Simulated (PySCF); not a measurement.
# H6O3Pt (Pt(H2O)3): the cost of one run

Computed with PySCF 2.14.0. Level: r2SCAN, Pt def2-SVP with ECP60, O def2-SVP, H def2-SVP; scalar-relativistic core potentials, no spin–orbit coupling.

3 further runs of the same task are left out: 2 for a known fault of the program, 1 that didn't finish. Runs told in other sessions of the task aren't counted.

## (1) Where the work starts

10 atoms, charge 0, spin multiplicity 1.

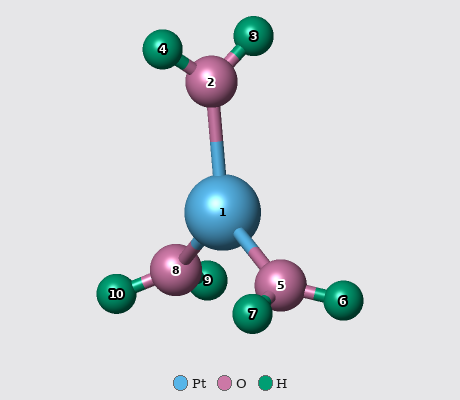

As it starts; platinum blue, oxygen pink, hydrogen teal; atoms are numbered from 1 in the order of the file.

As a file:

```xyz
10
H6O3Pt
Pt    0.00000    0.00000    0.00000
O     1.98000    0.00000    0.00000
H     2.57000    0.00000    0.77000
H     2.57000    0.00000   -0.77000
O    -0.99000    1.71470    0.00000
H    -1.28500    2.22570    0.77000
H    -1.28500    2.22570   -0.77000
O    -0.99000   -1.71470    0.00000
H    -1.28500   -2.22570    0.77000
H    -1.28500   -2.22570   -0.77000
```

Formal oxidation states: Pt +0.

## (2) SCF at the start, singlet

The input, run.py (the lines that set the calculation):

```python
mol = gto.M(atom='''
Pt     0.00000     0.00000     0.00000
O      1.98000     0.00000     0.00000
H      2.57000     0.00000     0.77000
H      2.57000     0.00000    -0.77000
O     -0.99000     1.71470     0.00000
H     -1.28500     2.22570     0.77000
H     -1.28500     2.22570    -0.77000
O     -0.99000    -1.71470     0.00000
H     -1.28500    -2.22570     0.77000
H     -1.28500    -2.22570    -0.77000''',
    basis={'Pt': 'def2-SVP', 'O': 'def2-SVP', 'H': 'def2-SVP'},
    ecp={'Pt': 'def2-SVP'},
    charge=0, spin=0)
mf = dft.RKS(mol, xc='R2SCAN')
mf.grids.atom_grid = (50, 194)
mf = mf.density_fit()  # fitting sets: Pt def2-universal-JKFIT, O def2-universal-JKFIT, H def2-universal-JKFIT
mf.conv_tol = 1e-08; mf.max_cycle = 55
mf.kernel(dm0)  # dm0: free metal ions and neutral atoms
```

The run is started by

```bash
$ OMP_NUM_THREADS=2 python run.py
```

Q: Estimate wall time and peak memory on 2 threads of Arm Neoverse V2, shared host.

About 4.3 s, with a peak of 0.66 GiB.
